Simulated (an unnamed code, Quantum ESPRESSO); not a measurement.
## AlN (rock salt): bulk modulus from a few volumes

How stiff is rock salt AlN under hydrostatic load? Each row relaxes cell and atoms at a set pressure. The symmetry of the cell is held, so distortions that would lower it, which this phase may prefer, aren't tested. The phase is followed to these pressures whether or not it stays the stable one.

Calculated with the unnamed code, PBEsol, PAW files of the set soft_1, cutoff 600 eV, Fermi–Dirac smearing 0.02 eV, k-mesh 12×12×12, no spin polarisation, no spin-orbit coupling.

Reference cell, relaxed at zero pressure with PBEsol (Fm-3m): a = 2.8599 Å, b = 2.8599 Å, c = 2.8599 Å, α = 60.00°, β = 60.00°, γ = 60.00°.

```
atom       x       y       z
  Al  0.0000  0.0000  0.0000
   N  0.5000  0.5000  0.5000
```

```
V (Å³/atom)    V/V0  P (GPa)  E − E0 (meV/atom)
     8.4013  1.0159   −3.998                1.7
     8.1196  0.9818    4.998                2.3
     7.9816  0.9651    9.991                8.7
     7.8539  0.9497   14.997               18.7
     7.5215  0.9095   29.996               64.8
```

V0 = 8.2700 Å³ an atom, where the residual pressure P0 is +0.003 GPa. **Question.** Fit the Birch–Murnaghan law and give the pressure and the energy at V = 7.7355 Å³ an atom, a row left out above.

With the Eulerian strain f = ½[(V0/V)^(2/3) − 1] and F = (P − P0)/[3f(1 + 2f)^(5/2)], the third-order law is the line F = B0 + (3/2) B0 (B′ − 4) f.

```csv
f,F (GPa)
0.03264,261.47
0.01751,261.94
0.01197,262.10
0.00616,262.34
−0.00522,262.13
```

A straight line through the 5 rows: the means are 0.01261 for f and 262 for F, Σ(Δx)² = 0.0007851 and ΣΔxΔy = −0.01548, so the slope is −0.01548/0.0007851 = −19.722 and the intercept 262 − (−19.722)(0.01261) = 262.24.

Hence B0 = 262.2 GPa and B′ = 4 + (−19.7)/(1.5 × 262.2) = 3.95. For the withheld volume f = 0.02277, F = 261.80 GPa and P = 20.00 GPa. The run itself gives 20.00 GPa, so the estimate misses by 0.00 GPa, a rounding's worth.

Integrating the same law gives E − E0 = (9/2) B0 V0 f²[1 + (B′ − 4) f] + P0(V0 − V), with 1 GPa Å³ = 6.2415 meV: 31.6 meV an atom. The run itself gives 31.6 meV, so the estimate misses by 0.0 meV, a rounding's worth.

The same fit over all rows at other levels or in other programs gives B0 = 262 GPa with PBEsol (Quantum ESPRESSO, GBRV).

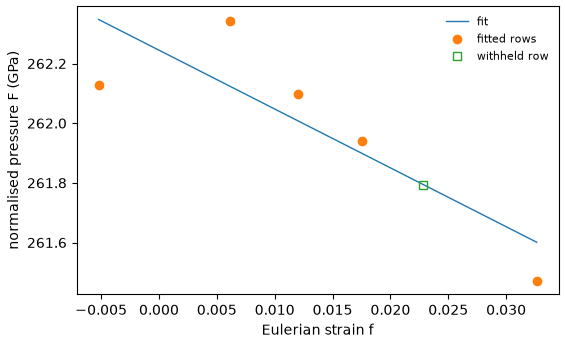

The fitted law, the rows behind it and the withheld row.

Wall times in the study that this comes from, which may hold more runs than are used here (PBEsol, AlN, 2 atoms, k-mesh 12×12×12), on shared hosts:

| program | run | cutoff | hardware | runs | wall time |
| --- | --- | --- | --- | --- | --- |
| unnamed code | cell relaxation | 600 eV | 4 threads of Arm Neoverse V1 | 1 | 1.3 s |
| unnamed code | cell relaxation and bands | 600 eV | 4 threads of Arm Neoverse V1 | 7 | 1.5 to 2.8 s each |

[Logs are printed without paths, hosts, clocks, repeated set-up lines and the standing remarks that a program may print on its own settings, such as how far it seeks lower states.]

[This study's Quantum ESPRESSO runs used version 7.5.]
